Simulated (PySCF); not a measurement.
## Electronic structure of C₄H₉AlO₂ in real space

Input

```
{"job": {"kind": "nmr", "xc": "PBE0", "basis": {"default": "pcSseg-1", "Al": "pcSseg-2"}}, "charge": 0, "multiplicity": 1}
Al     0.686045    -0.020926     0.476536
C      0.404642    -0.053419     2.405849
H     -0.661620    -0.002365     2.678806
H      0.913276     0.790432     2.901901
H      0.814339    -0.975295     2.852865
C      2.418829    -0.001557    -0.417844
H      2.332026    -0.124164    -1.509476
H      3.079709    -0.803075    -0.047151
H      2.945771     0.950965    -0.236507
O     -0.614354     1.086131    -0.440201
C     -1.167854     0.017200    -0.844069
C     -2.398750     0.040399    -1.680644
O     -0.633186    -1.073426    -0.473684
H     -2.439072     0.960701    -2.275218
H     -3.270478     0.025976    -1.007673
H     -2.443673    -0.851509    -2.317079
```

Run with:

```sh
OMP_NUM_THREADS=1 python probes_run.py task.json out
```

Geometry: PBE0-D3(BJ)/def2-SVP.

Theory: PBE0/pcSseg-1 Al:pcSseg-2, SCF density, gas phase, non-relativistic (PySCF).

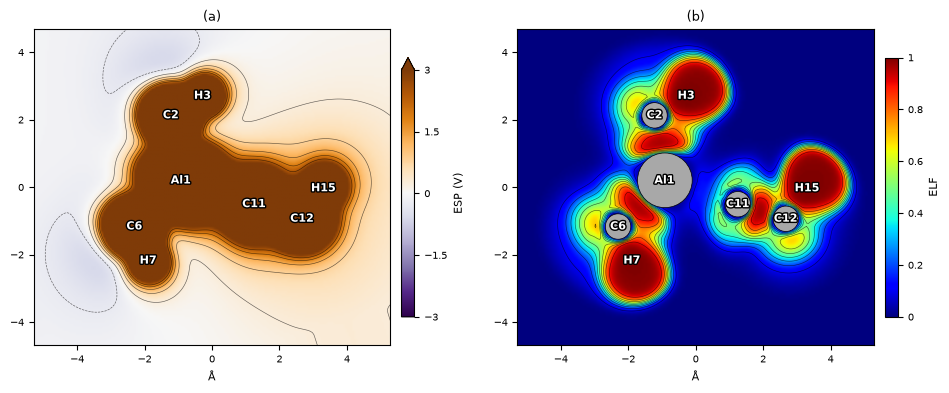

Figure 1. (a) electrostatic potential; (b) ELF on the plane of atoms C2, Al1 and C6. Grey discs cover the atomic cores in the ELF map.

Describe what can be read from this map.

- Atoms in the plane: Al, C and H.
- C–C (1.49 Å): the ELF peaks at about 0.95 between the atoms (localised, covalent bonding).
- C–Al (1.95 Å): the ELF peaks at about 0.95 between the atoms, as expected for a polar covalent bond.
- C–H (1.10 Å): the ELF climbs to about 1 towards the hydrogen, as it does in any bond to H: a covalent bond by its length.
- In this plane, outside the dense part of the molecule, the potential is most negative (−0.6 V) near C6.

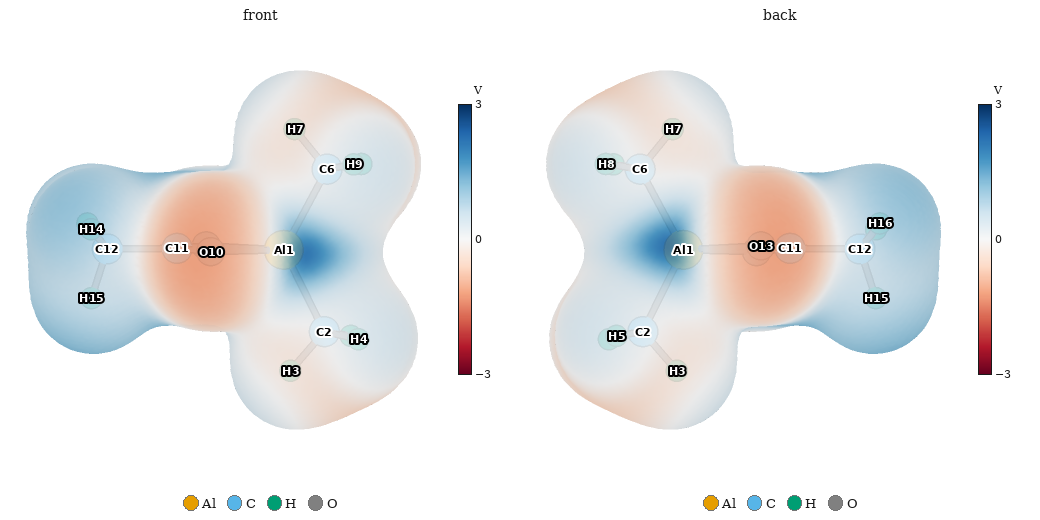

Figure 2. The electrostatic potential painted on the density surface at 0.002 e/bohr³, seen from the front and from behind; the colour scale runs from red (negative) to blue (positive).

Describe the electrostatic potential map.

The most negative region (about −1.2 V) lies over O10 and O13, the most positive (about +1.9 V) over Al1.

Run time: the PBE0/pcSseg-1 Al:pcSseg-2 NMR shielding run behind this (16 atoms in its input) took 30 s of wall time on one thread of Intel Xeon Platinum 8488C, with a peak memory of 1.1 GiB. The host was shared with other jobs, which can slow a run.
